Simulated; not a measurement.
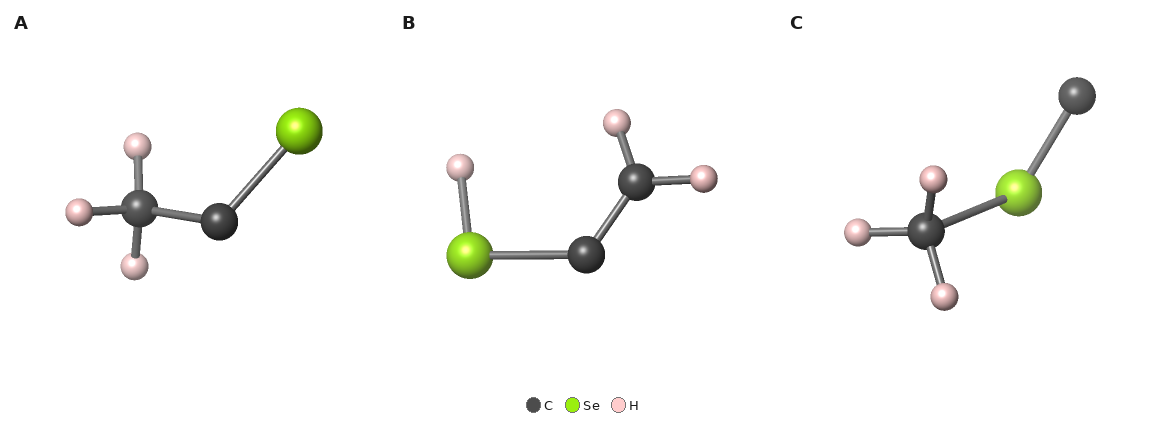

3 stationary structures of one formula. The species has charge −1 and is a spin singlet. Geometries: PBE0-D4/def2-TZVPD. Electronic energies: RHF-CCSD(T) (frozen core)/def2-TZVPPD, without zero-point energy. No frequency run is at hand to confirm each as a minimum.

> Which structure is the most stable?

A is lowest (Cs); B lies 3.4 kcal/mol above it (Cs), C lies 45.7 kcal/mol above it (Cs).

Time and hardware: 3 timed runs behind this (CCSD(T)/def2-TZVPPD; inputs of 6 atoms) took 47 to 53 s of wall time each, on 2 threads of Intel Xeon Platinum 8259CL. The hosts were shared with other jobs. The program was a development build.
